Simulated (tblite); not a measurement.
## Geometry relaxation, with input and output: C$_{5}$H$_{6}$NS (charge +1)

The run: geometry relaxation of C$_{5}$H$_{6}$NS, charge +1. Method and program: GFN2-xTB geometry optimisation, gas phase (tblite 0.8.0).

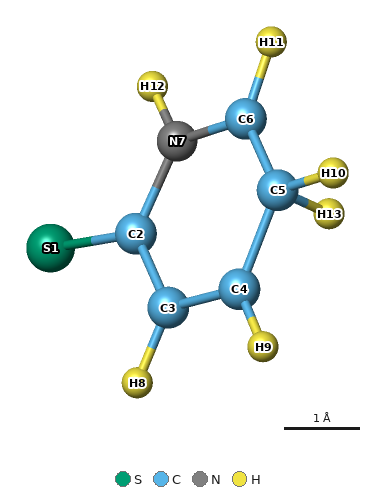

Fig. 1: The input geometry (ball-and-stick view, seen at a tilt; atoms are numbered from 1 in the order of the input). Bond lengths as drawn: C–C 1.36 to 1.44 Å, C–H 1.05 to 1.10 Å, C–N 1.37 to 1.38 Å, C–S 1.69 Å and H–N 1.02 Å.

## Input file
```
{"job": {"kind": "relax", "xc": "GFN2-xTB", "basis": "xTB"}, "charge": 1, "multiplicity": 1}
S      3.056300     0.178200    -0.020700
C      1.369700     0.141900    -0.032900
C      0.518900     1.261000    -0.017100
C     -0.862100     1.137900    -0.035400
C     -1.459800    -0.171000     0.012600
C     -0.635000    -1.250900     0.002600
N      0.719700    -1.075200    -0.005100
H      0.985300     2.260000    -0.027600
H     -1.488300     2.004100    -0.024200
H     -2.546900    -0.304200     0.011000
H     -0.986300    -2.285000     0.017100
H      1.328500    -1.895400     0.013200
H     -1.362800    -0.110200    -1.035500
```

The first line tells a small driver script what to run in tblite; the rest is the geometry in Å.

Machine: 1 CPU thread, shared host.

Launched with:
```bash
OMP_NUM_THREADS=1 python <driver script> task.json out
```

## Output
```
step      E/eV     max force
  0    -527.75743    5.626
  1    -528.28071    2.889
  2    -528.51938    1.873
  3    -528.79584    1.441
  4    -528.89889    1.324
  5    -529.00056    0.836
  6    -529.06524    0.768
  7    -529.11574    0.623
  8    -529.16568    0.493
  9    -529.19301    0.365
 10    -529.21271    0.368
 11    -529.23578    0.360
 12    -529.25632    0.441
 13    -529.26854    0.314
 14    -529.27543    0.204
 15    -529.27973    0.136
 16    -529.28278    0.116
 17    -529.28506    0.154
 18    -529.28684    0.176
 19    -529.28906    0.166
 20    -529.29212    0.148
 21    -529.29540    0.167
 22    -529.29798    0.145
 23    -529.29995    0.138
 24    -529.30186    0.132
 25    -529.30413    0.130
 26    -529.30635    0.141
 27    -529.30782    0.083
 28    -529.30867    0.063
 29    -529.30931    0.070
 30    -529.31002    0.088
 31    -529.31069    0.073
 32    -529.31139    0.080
 33    -529.31226    0.094
 34    -529.31340    0.107
 35    -529.31475    0.135
 36    -529.31612    0.112
 37    -529.31731    0.110
 38    -529.31834    0.128
 39    -529.31961    0.117
 40    -529.32132    0.152
 41    -529.32310    0.132
 42    -529.32461    0.094
 43    -529.32562    0.086
 44    -529.32633    0.109
 45    -529.32694    0.062
 46    -529.32760    0.069
 47    -529.32798    0.033
 48    -529.32806    0.023
 49    -529.32813    0.020
 50    -529.32819    0.022
 51    -529.32824    0.017
 52    -529.32827    0.022
 53    -529.32831    0.022
 54    -529.32835    0.015
 55    -529.32839    0.014
 56    -529.32842    0.014
 57    -529.32845    0.013
 58    -529.32846    0.011
 59    -529.32848    0.013
 60    -529.32850    0.014
 61    -529.32851    0.010
 62    -529.32851    0.005
```

## Trajectory as extended XYZ (Å, eV, eV/Å), 17 of the 63 frames kept, from step=0 to step=62
```
13
Properties=species:S:1:pos:R:3:forces:R:3 step=0 energy=-527.75743
S     3.0563    0.1782   -0.0207   -1.6690  -0.0930  -0.0570
C     1.3697    0.1419   -0.0329    2.1320  -0.0950   0.2670
C     0.5189    1.2610   -0.0171   -1.8470   1.6410  -0.1760
C    -0.8621    1.1379   -0.0354    2.7470   2.0370   1.4400
C    -1.4598   -0.1710    0.0126   -2.8680   0.9370  -0.6020
C    -0.6350   -1.2509    0.0026    4.7550  -2.8110   1.0670
N     0.7197   -1.0752   -0.0051   -2.4490  -1.4820   0.0130
H     0.9853    2.2600   -0.0276   -0.3070  -0.6510   0.0080
H    -1.4883    2.0041   -0.0242   -0.1570   0.2850  -0.0040
H    -2.5469   -0.3042    0.0110    0.0090   0.0560   1.1360
H    -0.9863   -2.2850    0.0171    0.0860   0.2440   0.0940
H     1.3285   -1.8954    0.0132   -0.0150   0.0640  -0.0400
H    -1.3628   -0.1102   -1.0355   -0.4170  -0.1310  -3.1460
13
Properties=species:S:1:pos:R:3:forces:R:3 step=4 energy=-528.89889
S     2.9959    0.1637   -0.0259    0.2230  -0.0370  -0.0390
C     1.3689    0.1493   -0.0118   -0.0270  -0.2680  -0.0520
C     0.5163    1.2995   -0.0139   -0.7960   0.0350   0.4030
C    -0.8256    1.1949    0.0777    0.0420  -0.3560  -0.5570
C    -1.4598   -0.1574   -0.1375   -0.5690   0.1900  -0.0700
C    -0.5639   -1.2931    0.0771    0.4160   0.1510  -0.6040
N     0.7240   -1.1128    0.0084   -0.8160  -0.0410   0.3770
H     0.9851    2.2608   -0.0276    0.2370   0.2450   0.1160
H    -1.4932    2.0406   -0.0152    0.1750   0.0080   0.3310
H    -2.5519   -0.2985    0.1205    1.3010   0.1990   0.1400
H    -0.9777   -2.3012    0.0341    0.1760   0.1360   0.3080
H     1.3483   -1.9170    0.0102    0.2250  -0.0540   0.1200
H    -1.4292   -0.1376   -1.2382   -0.5890  -0.2080  -0.4720
13
Properties=species:S:1:pos:R:3:forces:R:3 step=8 energy=-529.16568
S     2.9826    0.1478   -0.0383    0.0380  -0.0030  -0.0580
C     1.3506    0.1434   -0.0021    0.0610   0.0720   0.0930
C     0.4942    1.3060    0.0405    0.4190  -0.0780  -0.2480
C    -0.8365    1.1822    0.0121    0.1490   0.2090  -0.2430
C    -1.4484   -0.1479   -0.2532    0.1160  -0.0660  -0.1130
C    -0.5605   -1.2823    0.0018    0.0850  -0.0910  -0.0120
N     0.7119   -1.1193    0.0605    0.3160   0.1970  -0.2470
H     0.9973    2.2649    0.0098   -0.0940  -0.1250   0.3590
H    -1.4738    2.0527    0.0487   -0.0680  -0.1010   0.0050
H    -2.4193   -0.2732    0.2011   -0.4020  -0.0570   0.0720
H    -0.9533   -2.2877    0.0910   -0.1290  -0.0340  -0.0730
H     1.3674   -1.9109    0.0443   -0.0920   0.1110   0.3080
H    -1.5750   -0.1846   -1.3583   -0.3980  -0.0320   0.1580
13
Properties=species:S:1:pos:R:3:forces:R:3 step=12 energy=-529.25632
S     3.0071    0.1431   -0.0529    0.1330   0.0180   0.0570
C     1.3768    0.1497    0.0016    0.1020  -0.0070  -0.3250
C     0.5206    1.2993    0.0156   -0.0190   0.1750   0.0490
C    -0.8088    1.1868   -0.0730   -0.2570  -0.2440   0.2630
C    -1.4471   -0.1509   -0.2927   -0.1830   0.0090   0.0350
C    -0.5444   -1.2800   -0.0421   -0.0050   0.1680   0.0660
N     0.7303   -1.0992    0.0349   -0.2690  -0.1670   0.0500
H     0.9989    2.2590    0.1081    0.0680   0.0620   0.1120
H    -1.4710    2.0310    0.0663    0.1130  -0.0350  -0.2670
H    -2.4084   -0.2696    0.2305    0.2060   0.0460   0.0020
H    -0.9600   -2.2769    0.0925    0.1090   0.0810  -0.1510
H     1.3680   -1.8900    0.1302    0.1010  -0.0870   0.1080
H    -1.7248   -0.2112   -1.3613   -0.0990  -0.0190   0.0020
13
Properties=species:S:1:pos:R:3:forces:R:3 step=16 energy=-529.28278
S     3.0204    0.1430   -0.0510   -0.0610   0.0020  -0.0230
C     1.3874    0.1516   -0.0316   -0.0480  -0.0160   0.0700
C     0.5215    1.3020    0.0145    0.0520  -0.0450   0.0270
C    -0.8100    1.1721   -0.0644    0.0200   0.0710  -0.0390
C    -1.4566   -0.1521   -0.3023    0.0670   0.0130   0.0060
C    -0.5456   -1.2699   -0.0475    0.0570  -0.0440  -0.0480
N     0.7287   -1.1004    0.0334    0.0630   0.0610  -0.0160
H     1.0027    2.2611    0.1462   -0.0620  -0.0770   0.0040
H    -1.4615    2.0253    0.0363   -0.0020   0.0380  -0.1020
H    -2.3953   -0.2655    0.2469   -0.0220  -0.0120   0.1130
H    -0.9512   -2.2677    0.0728    0.0050  -0.0590  -0.0640
H     1.3710   -1.8893    0.1652   -0.0730   0.0400   0.0170
H    -1.7742   -0.2191   -1.3606    0.0040   0.0280   0.0550
13
Properties=species:S:1:pos:R:3:forces:R:3 step=19 energy=-529.28906
S     3.0191    0.1433   -0.0540    0.0470   0.0090  -0.0340
C     1.3877    0.1511   -0.0351    0.0280  -0.0010   0.1640
C     0.5235    1.2965    0.0203   -0.0570   0.0500  -0.0220
C    -0.8065    1.1734   -0.0735   -0.0400  -0.0190  -0.0360
C    -1.4536   -0.1518   -0.3025   -0.0610   0.0000   0.0390
C    -0.5402   -1.2708   -0.0627   -0.0520   0.0060   0.0460
N     0.7315   -1.0946    0.0326   -0.0600  -0.0850  -0.0280
H     0.9968    2.2521    0.1647    0.0440   0.0740  -0.0090
H    -1.4569    2.0287    0.0092   -0.0060   0.0440  -0.0630
H    -2.3846   -0.2645    0.2696    0.0870  -0.0120   0.0440
H    -0.9447   -2.2702    0.0550    0.0200  -0.0320  -0.0730
H     1.3633   -1.8833    0.1840    0.0610  -0.0610  -0.0180
H    -1.7982   -0.2188   -1.3496   -0.0130   0.0280  -0.0100
13
Properties=species:S:1:pos:R:3:forces:R:3 step=23 energy=-529.29995
S     3.0164    0.1462   -0.0648   -0.0250   0.0020   0.0410
C     1.3851    0.1490   -0.0007   -0.0120   0.0100  -0.0210
C     0.5182    1.2968    0.0340    0.0400   0.0170   0.0460
C    -0.8102    1.1784   -0.0872    0.0560   0.0050  -0.0230
C    -1.4553   -0.1510   -0.2951    0.0030  -0.0050   0.0000
C    -0.5409   -1.2751   -0.0744    0.0460  -0.0030  -0.0070
N     0.7298   -1.1014    0.0351    0.0210   0.0260   0.1340
H     0.9942    2.2526    0.1789    0.0240   0.0410  -0.0440
H    -1.4507    2.0474   -0.0595   -0.0020  -0.0630  -0.0150
H    -2.3528   -0.2672    0.3244   -0.0390  -0.0050  -0.0270
H    -0.9302   -2.2855    0.0031   -0.0560   0.0360  -0.0520
H     1.3616   -1.8899    0.1971    0.0260  -0.0270  -0.0910
H    -1.8279   -0.2091   -1.3330   -0.0810  -0.0330   0.0580
13
Properties=species:S:1:pos:R:3:forces:R:3 step=27 energy=-529.30782
S     3.0125    0.1487   -0.0617    0.0230  -0.0150   0.0460
C     1.3835    0.1503    0.0270    0.0130   0.0020   0.0610
C     0.5219    1.3031    0.0521    0.0210  -0.0270  -0.0500
C    -0.8028    1.1798   -0.1034   -0.0300  -0.0100   0.0470
C    -1.4530   -0.1513   -0.2872    0.0370   0.0020  -0.0020
C    -0.5355   -1.2771   -0.0828   -0.0350   0.0160   0.0130
N     0.7315   -1.1038    0.0674    0.0210   0.0290  -0.0560
H     0.9996    2.2641    0.1768   -0.0250  -0.0640  -0.0410
H    -1.4468    2.0456   -0.1140   -0.0020  -0.0080   0.0090
H    -2.3358   -0.2696    0.3579    0.0310   0.0330  -0.0090
H    -0.9331   -2.2869   -0.0509   -0.0010   0.0200  -0.0310
H     1.3681   -1.9000    0.1826   -0.0320   0.0740  -0.0190
H    -1.8730   -0.2118   -1.3059   -0.0210  -0.0530   0.0310
13
Properties=species:S:1:pos:R:3:forces:R:3 step=31 energy=-529.31069
S     3.0162    0.1464   -0.0488   -0.0020  -0.0110   0.0720
C     1.3865    0.1510    0.0424   -0.0040   0.0000  -0.0520
C     0.5233    1.3003    0.0500   -0.0240   0.0110   0.0110
C    -0.8023    1.1783   -0.1022    0.0200   0.0140  -0.0460
C    -1.4508   -0.1507   -0.2834   -0.0730  -0.0010   0.0070
C    -0.5355   -1.2744   -0.0844    0.0320  -0.0080  -0.0280
N     0.7314   -1.0995    0.0678   -0.0150  -0.0150  -0.0140
H     0.9991    2.2600    0.1676    0.0140   0.0330  -0.0250
H    -1.4459    2.0435   -0.1277    0.0050   0.0150   0.0250
H    -2.3275   -0.2640    0.3687   -0.0140   0.0110   0.0490
H    -0.9339   -2.2836   -0.0736    0.0200  -0.0100  -0.0080
H     1.3678   -1.8931    0.1743    0.0260  -0.0310  -0.0020
H    -1.8912   -0.2231   -1.2928    0.0160  -0.0090   0.0090
13
Properties=species:S:1:pos:R:3:forces:R:3 step=35 energy=-529.31475
S     3.0198    0.1383    0.0035   -0.0420   0.0200   0.0650
C     1.3877    0.1521    0.0575   -0.0330  -0.0030  -0.0180
C     0.5218    1.3004    0.0495    0.0650   0.0240  -0.0900
C    -0.8022    1.1790   -0.1179   -0.0200   0.0050   0.0030
C    -1.4605   -0.1502   -0.2744    0.1330  -0.0030   0.0250
C    -0.5335   -1.2717   -0.0996   -0.0420  -0.0270   0.0200
N     0.7312   -1.0982    0.0641    0.0610  -0.0090  -0.0250
H     1.0014    2.2625    0.1416   -0.0230   0.0010   0.0130
H    -1.4405    2.0481   -0.1492   -0.0020   0.0080  -0.0020
H    -2.3097   -0.2495    0.4156   -0.0180  -0.0330   0.0120
H    -0.9251   -2.2826   -0.1228   -0.0010  -0.0360   0.0150
H     1.3744   -1.8904    0.1577   -0.0390  -0.0080  -0.0170
H    -1.9275   -0.2468   -1.2677   -0.0380   0.0610   0.0010
13
Properties=species:S:1:pos:R:3:forces:R:3 step=39 energy=-529.31961
S     3.0179    0.1359    0.0789    0.0210   0.0330   0.0320
C     1.3856    0.1521    0.0538    0.0230  -0.0040   0.0050
C     0.5264    1.3043    0.0188   -0.0520  -0.0180   0.0110
C    -0.8013    1.1813   -0.1223    0.0300  -0.0060   0.0170
C    -1.4581   -0.1507   -0.2552   -0.1040  -0.0020  -0.0520
C    -0.5337   -1.2754   -0.1014    0.0360   0.0020  -0.0310
N     0.7339   -1.0995    0.0430   -0.0640  -0.0020   0.0020
H     1.0012    2.2684    0.1082    0.0200  -0.0080  -0.0190
H    -1.4395    2.0515   -0.1473    0.0000  -0.0250  -0.0190
H    -2.3087   -0.2442    0.4405    0.1080  -0.0350  -0.0290
H    -0.9200   -2.2887   -0.1467   -0.0110   0.0090   0.0610
H     1.3754   -1.8925    0.1311    0.0090  -0.0110  -0.0230
H    -1.9418   -0.2513   -1.2435   -0.0150   0.0670   0.0440
13
Properties=species:S:1:pos:R:3:forces:R:3 step=43 energy=-529.32562
S     3.0133    0.1415    0.1974   -0.0060   0.0060   0.0090
C     1.3852    0.1514    0.0715   -0.0030   0.0000   0.0100
C     0.5285    1.3037   -0.0065    0.0130  -0.0080   0.0620
C    -0.7978    1.1807   -0.1494   -0.0100  -0.0120  -0.0120
C    -1.4614   -0.1516   -0.2513    0.0100  -0.0020   0.0120
C    -0.5312   -1.2784   -0.1379   -0.0030   0.0280  -0.0010
N     0.7328   -1.1002    0.0258    0.0520   0.0000  -0.0680
H     1.0038    2.2693    0.0705    0.0160  -0.0250  -0.0290
H    -1.4312    2.0538   -0.1900   -0.0160  -0.0380  -0.0310
H    -2.2426   -0.2454    0.5174   -0.0380  -0.0350   0.0230
H    -0.9083   -2.2958   -0.1970   -0.0300   0.0640   0.0210
H     1.3754   -1.8944    0.0976    0.0100   0.0000   0.0080
H    -2.0293   -0.2434   -1.1903    0.0070   0.0230  -0.0050
13
Properties=species:S:1:pos:R:3:forces:R:3 step=46 energy=-529.32760
S     3.0118    0.1454    0.2385   -0.0040  -0.0020   0.0070
C     1.3867    0.1510    0.0802   -0.0110  -0.0030   0.0070
C     0.5289    1.3014   -0.0059    0.0110   0.0060  -0.0200
C    -0.7966    1.1785   -0.1566   -0.0150   0.0100   0.0290
C    -1.4636   -0.1517   -0.2432    0.0550   0.0070   0.0410
C    -0.5288   -1.2753   -0.1485   -0.0060  -0.0030   0.0060
N     0.7364   -1.0999    0.0112    0.0110  -0.0100  -0.0230
H     1.0075    2.2660    0.0498    0.0100   0.0040   0.0110
H    -1.4316    2.0485   -0.2124   -0.0100   0.0110  -0.0210
H    -2.2283   -0.2520    0.5426   -0.0170  -0.0130   0.0130
H    -0.9105   -2.2894   -0.2128   -0.0130   0.0110   0.0140
H     1.3769   -1.8956    0.0832    0.0110  -0.0020  -0.0120
H    -2.0514   -0.2357   -1.1681   -0.0200  -0.0140  -0.0520
13
Properties=species:S:1:pos:R:3:forces:R:3 step=50 energy=-529.32819
S     3.0099    0.1461    0.2485    0.0050  -0.0020   0.0010
C     1.3862    0.1506    0.0761   -0.0030   0.0020  -0.0020
C     0.5294    1.3021   -0.0110   -0.0030   0.0020   0.0050
C    -0.7976    1.1798   -0.1500   -0.0030   0.0030  -0.0100
C    -1.4625   -0.1511   -0.2393   -0.0070  -0.0020  -0.0110
C    -0.5287   -1.2754   -0.1453   -0.0060  -0.0010   0.0010
N     0.7380   -1.1013    0.0030    0.0000   0.0020  -0.0010
H     1.0098    2.2663    0.0430    0.0030  -0.0060   0.0120
H    -1.4347    2.0487   -0.2065    0.0060   0.0040  -0.0080
H    -2.2352   -0.2559    0.5386    0.0000  -0.0020  -0.0030
H    -0.9145   -2.2882   -0.2015   -0.0040   0.0010   0.0090
H     1.3791   -1.8970    0.0753    0.0020   0.0090  -0.0130
H    -2.0420   -0.2335   -1.1731    0.0090  -0.0090   0.0180
13
Properties=species:S:1:pos:R:3:forces:R:3 step=54 energy=-529.32835
S     3.0106    0.1459    0.2456   -0.0140  -0.0010   0.0010
C     1.3861    0.1509    0.0765   -0.0010  -0.0010  -0.0010
C     0.5289    1.3022   -0.0086    0.0010  -0.0020   0.0030
C    -0.7981    1.1806   -0.1515    0.0040  -0.0040  -0.0030
C    -1.4627   -0.1510   -0.2397    0.0030   0.0000   0.0080
C    -0.5290   -1.2751   -0.1450    0.0020   0.0010   0.0150
N     0.7379   -1.1009    0.0026    0.0010   0.0000  -0.0090
H     1.0115    2.2649    0.0490   -0.0070   0.0060   0.0050
H    -1.4341    2.0502   -0.2112    0.0050  -0.0030  -0.0020
H    -2.2359   -0.2576    0.5377    0.0050   0.0110  -0.0020
H    -0.9171   -2.2874   -0.1973    0.0080   0.0000   0.0020
H     1.3807   -1.8951    0.0721   -0.0020  -0.0060  -0.0070
H    -2.0414   -0.2363   -1.1725   -0.0060  -0.0010  -0.0090
13
Properties=species:S:1:pos:R:3:forces:R:3 step=58 energy=-529.32846
S     3.0081    0.1454    0.2573    0.0080   0.0010   0.0000
C     1.3853    0.1508    0.0771    0.0030   0.0000   0.0040
C     0.5288    1.3023   -0.0098    0.0020   0.0000   0.0000
C    -0.7977    1.1806   -0.1547    0.0000  -0.0010   0.0030
C    -1.4629   -0.1511   -0.2380    0.0000   0.0000  -0.0040
C    -0.5290   -1.2752   -0.1446    0.0000  -0.0010  -0.0110
N     0.7382   -1.1008   -0.0024    0.0010  -0.0020   0.0010
H     1.0111    2.2652    0.0485   -0.0050   0.0020   0.0020
H    -1.4321    2.0511   -0.2164   -0.0040  -0.0060  -0.0040
H    -2.2319   -0.2555    0.5435   -0.0050   0.0100   0.0020
H    -0.9159   -2.2877   -0.1980    0.0000  -0.0010   0.0060
H     1.3816   -1.8950    0.0638   -0.0020  -0.0040  -0.0030
H    -2.0463   -0.2390   -1.1683    0.0030   0.0010   0.0050
13
Properties=species:S:1:pos:R:3:forces:R:3 step=62 energy=-529.32851
S     3.0087    0.1456    0.2570    0.0040   0.0000   0.0010
C     1.3857    0.1507    0.0776    0.0010   0.0000  -0.0020
C     0.5290    1.3022   -0.0087   -0.0020   0.0000   0.0020
C    -0.7973    1.1802   -0.1551    0.0000   0.0000  -0.0020
C    -1.4628   -0.1511   -0.2380    0.0000   0.0000   0.0020
C    -0.5290   -1.2752   -0.1448    0.0010  -0.0020   0.0050
N     0.7386   -1.1009   -0.0037   -0.0010   0.0010   0.0000
H     1.0098    2.2657    0.0512    0.0010   0.0000   0.0000
H    -1.4323    2.0501   -0.2187   -0.0020   0.0000   0.0000
H    -2.2326   -0.2527    0.5433    0.0020   0.0000   0.0000
H    -0.9159   -2.2878   -0.1953   -0.0010  -0.0020  -0.0010
H     1.3814   -1.8957    0.0611   -0.0010   0.0000  -0.0010
H    -2.0460   -0.2399   -1.1679   -0.0020   0.0020  -0.0040
```

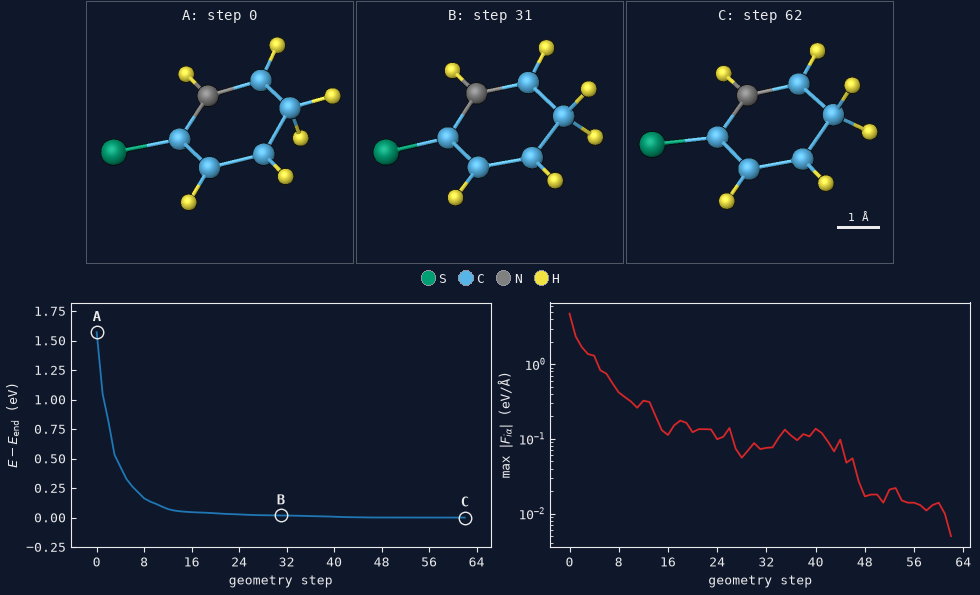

Fig. 2: Frames of the relaxation (ball-and-stick view, seen at a tilt) above the curves, on which the letters mark them (steps are counted from 0).

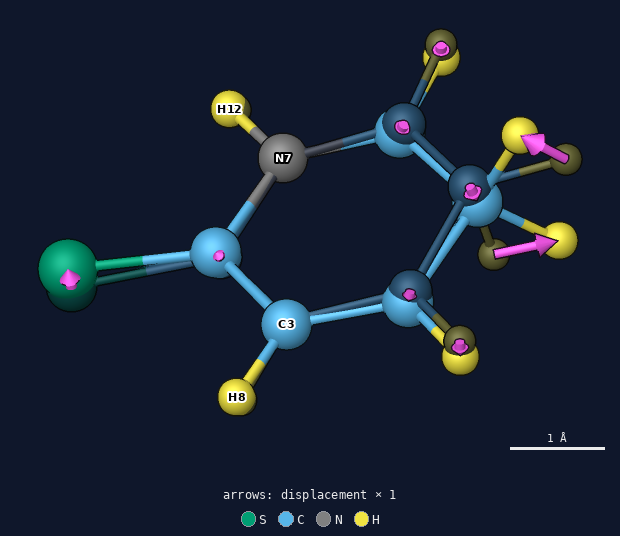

Fig. 3: Start (faint) and end (solid) with the displacements as pink arrows, at true length (ball-and-stick view, seen at a tilt). The two geometries are laid on each other by the best rigid fit. Over 62 geometry steps the energy falls by 1.571 eV. The largest force component goes from 4.8 to 0.005 eV/Å. H13 moves most after the best rigid fit: 0.72 Å. Largest moves by element: H 0.72 Å, S 0.25 Å, C 0.24 Å, N 0.03 Å. Distances before and after: C5–C6 1.359 → 1.464 Å, C6–N7 1.366 → 1.287 Å, S1–C2 1.687 → 1.633 Å, C4–C5 1.440 → 1.491 Å. Among the angles that change: C4–C5–H13 82.9° → 110.8°, C6–C5–H13 89.0° → 109.2°, C6–C5–H10 120.4° → 109.3°. (Atoms are counted from 1 in the order of the input.)

## Results in brief

```json
{"quantity": "outcome", "value": "converged"}
{"quantity": "total energy", "value": "−529.3285 eV"}
{"quantity": "wall time", "value": "1 s"}
{"quantity": "peak memory", "value": "0.62 GiB"}
```

Hardware: one thread of Arm Neoverse N1. The machine was shared with other jobs.
